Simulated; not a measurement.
System: the Re²⁺ ion, configuration [Kr] 4d10 4f14 5s1.75 5p6 5d5 6d0.25 (5s: 1 up, 0.75 down, 5d: 5 up, 0 down, 6d: 0.25 up, 0 down). Theory: scalar-relativistic Kohn-Sham, r2SCAN, spin-polarised, spherical densities, finite nucleus (computed with the in-house radial solver).

Wanted: the radial probability densities P² of 5p up, 5d up and 6d up.

5p up: outer maximum at 1.06 bohr, ⟨r⟩ = 1.21 bohr, 3 nodes, eigenvalue −68.7 eV; 5d up: outer maximum at 1.39 bohr, ⟨r⟩ = 1.72 bohr, 2 nodes, eigenvalue −24.9 eV; 6d up: outer maximum at 4.86 bohr, ⟨r⟩ = 5.37 bohr, 3 nodes, eigenvalue −7.43 eV.

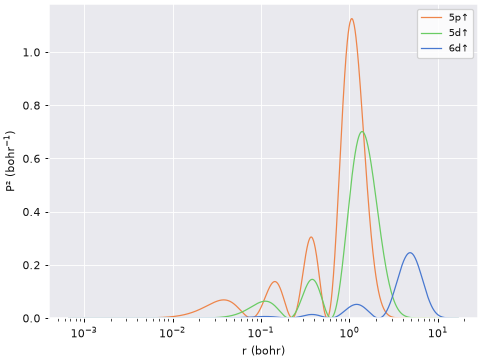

Cost: the run behind this took 0.31 s of wall time on one thread (processor not recorded).
